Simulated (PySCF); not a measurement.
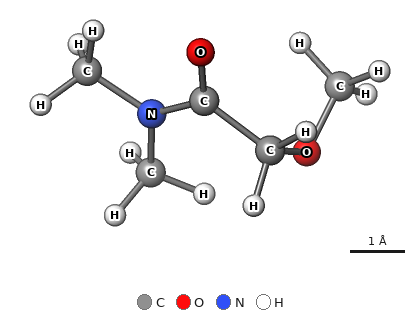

*The structure as given in the input (ball-and-stick view, seen at a tilt).*

Bond lengths as drawn: C–C 1.54 Å, C–H 1.09 to 1.10 Å, C–N 1.35 to 1.45 Å and C–O 1.22 to 1.41 Å.

## NMR shielding calculation of C₅H₁₁NO₂

C₅H₁₁NO₂, computed with GIAO PBE0/pcSseg-1 NMR shielding, non-relativistic, gas phase (PySCF 2.14.0).

The geometry comes from this level: GFN2-xTB. Figures and captions count atoms from 1; the log counts them from 0 in places.

Input file:
```
{"job": {"kind": "nmr", "xc": "PBE0", "basis": "pcSseg-1", "pop": false}, "charge": 0, "multiplicity": 1}
C      2.391547    -0.763396    -0.507694
O      1.445726    -1.245266     0.417893
C      0.941151    -0.237959     1.267092
C      0.094293     0.829635     0.559692
O      0.408975     2.005048     0.625875
N     -0.992542     0.407383    -0.116886
C     -1.856866     1.384800    -0.739986
C     -1.464338    -0.954326    -0.182131
H      1.955813    -0.008777    -1.171256
H      2.713648    -1.622166    -1.093050
H      3.254102    -0.323521     0.005656
H      0.337772    -0.747133     2.023927
H      1.763606     0.293943     1.765453
H     -1.426365     2.371195    -0.580479
H     -1.938013     1.189711    -1.811408
H     -2.853551     1.345711    -0.294736
H     -1.795479    -1.165267    -1.201126
H     -2.315039    -1.097837     0.492578
H     -0.674245    -1.652529     0.075030
```

The first line tells a small driver script what to run in PySCF; the rest is the geometry in Å.

Machine: 1 CPU thread, shared host.

Launch command:
```bash
OMP_NUM_THREADS=1 python <driver script> task.json out
```

What the program printed:
```
coarse grid: 15488 points
cycle   1  E = -401.5978181340  dE =  1.138e+00  |g| = 9.449e-01  |ddm| = 3.676e+00
cycle   2  E = -401.0459367965  dE =  5.519e-01  |g| = 1.925e+00  |ddm| = 2.504e+00
cycle   3  E = -401.7577242295  dE = -7.118e-01  |g| = 2.406e-01  |ddm| = 1.925e+00
cycle   4  E = -401.7675730215  dE = -9.849e-03  |g| = 1.177e-01  |ddm| = 2.807e-01
cycle   5  E = -401.7699773485  dE = -2.404e-03  |g| = 2.530e-02  |ddm| = 8.932e-02
cycle   6  E = -401.7701151350  dE = -1.378e-04  |g| = 5.774e-03  |ddm| = 2.296e-02
cycle   7  E = -401.7701215568  dE = -6.422e-06  |g| = 1.181e-03  |ddm| = 4.817e-03
final grid: 148544 points
cycle   8  E = -401.8380757327  dE = -2.278e-05  |g| = 1.538e-02  |ddm| = 2.888e-02
cycle   9  E = -401.8379732624  dE =  1.025e-04  |g| = 2.794e-02  |ddm| = 2.912e-02
cycle  10  E = -401.8381192612  dE = -1.460e-04  |g| = 3.740e-03  |ddm| = 2.100e-02
cycle  11  E = -401.8381219156  dE = -2.654e-06  |g| = 5.017e-04  |ddm| = 2.618e-03
cycle  12  E = -401.8381219562  dE = -4.060e-08  |g| = 1.673e-04  |ddm| = 5.000e-04
cycle  13  E = -401.8381219619  dE = -5.754e-09  |g| = 2.850e-05  |ddm| = 1.673e-04
cycle  14  E = -401.8381219621  dE = -1.608e-10  |g| = 9.885e-06  |ddm| = 3.484e-05
```

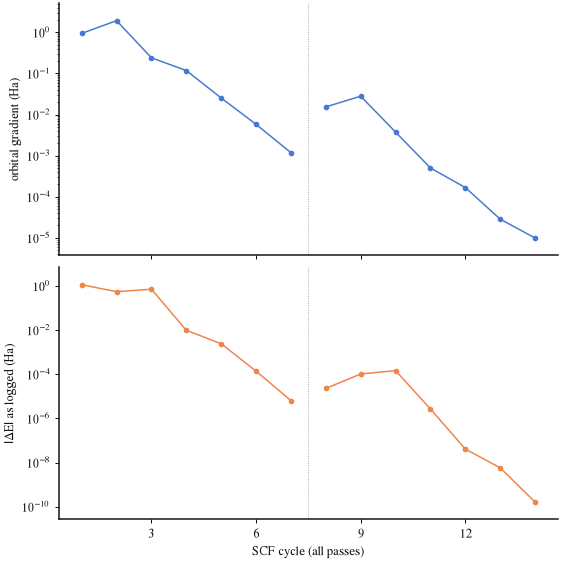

*Convergence of the self-consistent field: orbital gradient and size of the energy change against the SCF cycle. The dotted line marks the change from a coarse to the final integration grid.*

The first 7 cycles use a coarse grid, the final grid takes over at cycle 8, and the field converges after 14 cycles in all.

```
converged SCF energy = -401.8381219621

GIAO shielding tensors (ppm)
atom      isotropic    diamagn.    paramagn.     s11        s22        s33       span
  0 C      127.059     245.977    -118.919     95.220    103.810    182.147     86.927
  1 O      308.007     396.358     -88.351    269.575    314.648    339.799     70.224
  2 C      108.529     247.758    -139.230     81.638    102.410    141.538     59.900
  3 C       16.564     250.544    -233.979    -67.474     24.766     92.402    159.876
  4 O     -102.537     402.003    -504.541   -417.219   -197.131    306.737    723.956
  5 N      146.655     333.076    -186.420     34.674    176.596    228.697    194.023
  6 C      151.746     245.159     -93.413    126.216    143.621    185.401     59.186
  7 C      150.577     247.826     -97.249    131.060    135.307    185.365     54.305
  8 H       28.340      31.449      -3.109     24.212     27.715     33.093      8.881
  9 H       27.927      28.955      -1.028     24.130     25.415     34.236     10.106
 10 H       28.361      28.750      -0.390     24.905     25.678     34.498      9.593
 11 H       27.180      30.676      -3.497     25.055     26.378     30.106      5.051
 12 H       27.856      30.681      -2.825     23.531     28.032     32.007      8.476
 13 H       26.852      30.203      -3.351     21.591     27.407     31.558      9.966
 14 H       29.504      29.827      -0.323     24.767     27.685     36.061     11.295
 15 H       29.549      28.736       0.814     24.910     27.412     36.325     11.415
 16 H       29.099      31.156      -2.057     25.384     26.951     34.963      9.579
 17 H       29.029      30.332      -1.302     25.006     26.385     35.697     10.690
 18 H       27.153      31.621      -4.468     20.971     28.640     31.848     10.877
```

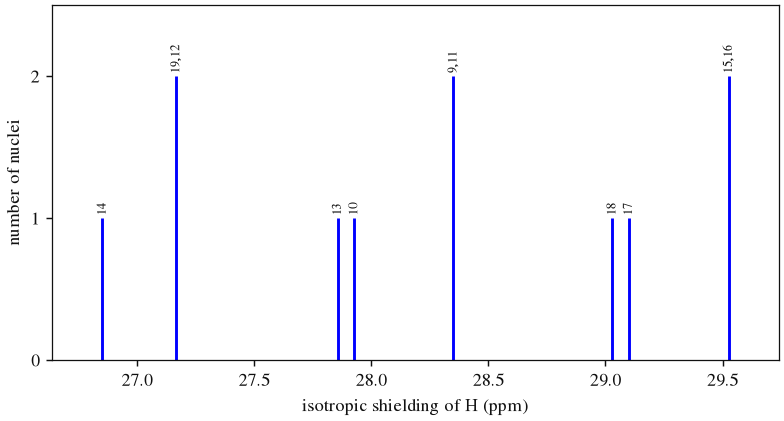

*Isotropic shieldings of the hydrogen nuclei in this fixed geometry, labelled by atom number; shielding grows to the right, so chemical shift grows to the left.*

The least shielded is H14 (26.9 ppm), the most shielded H16 (29.5 ppm).

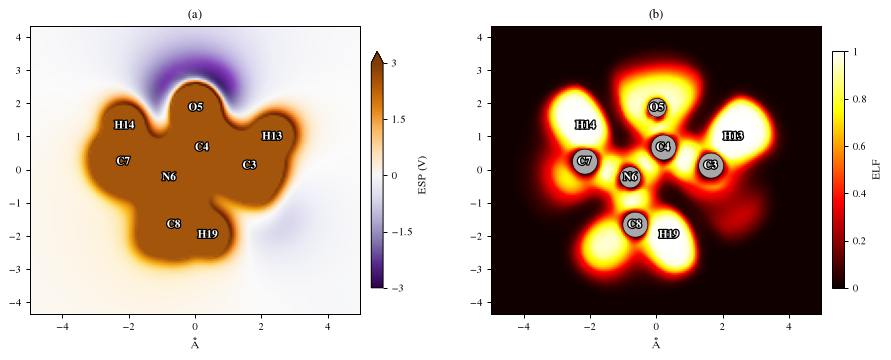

*(a) electrostatic potential; (b) ELF on the plane of atoms C4, N6 and C7. Grey discs, where drawn, cover atomic cores.*

Atoms in the plane: C, O, N and H. C–O (1.22 Å): the ELF peaks at about 0.90 between the atoms; a multiple bond by its length, whose ELF region spreads away from the axis. C–C (1.54 Å): the ELF peaks at about 0.95 between the atoms (a covalent bond). C–H (1.09 Å): the ELF climbs to about 1 towards the hydrogen, as it does in any bond to H; a covalent bond by its length.

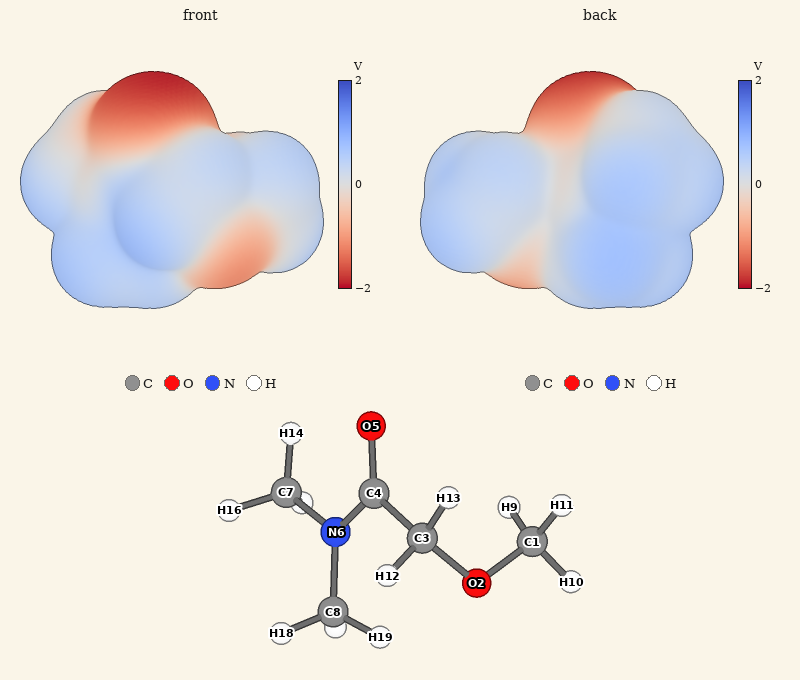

*The molecular electrostatic potential painted on the density surface at 0.001 e/bohr³, seen at a tilt and from behind; red is negative and blue positive. The bare structure is drawn below in the same view.*

A positive charge is drawn to the negative regions and a negative charge to the positive ones.

Results in brief:

```json
{"quantity": "outcome", "value": "converged"}
{"quantity": "total energy", "value": "−401.838122 hartree"}
{"quantity": "HOMO", "value": "−6.90 eV"}
{"quantity": "LUMO", "value": "0.49 eV"}
{"quantity": "dipole moment", "value": "2.75 D"}
{"quantity": "isotropic shielding, C", "value": "16.6 to 151.7 ppm"}
{"quantity": "isotropic shielding, O", "value": "−102.5 to 308.0 ppm"}
{"quantity": "isotropic shielding, N", "value": "146.7 ppm"}
{"quantity": "isotropic shielding, H", "value": "26.9 to 29.5 ppm"}
{"quantity": "wall time", "value": "29 s"}
{"quantity": "peak memory", "value": "0.85 GiB"}
```

Remarks:

Settings chosen away from the usual ones: PBE0/pcSseg-1.

Hardware used: one thread of Arm Neoverse V2. The machine was shared with other jobs.
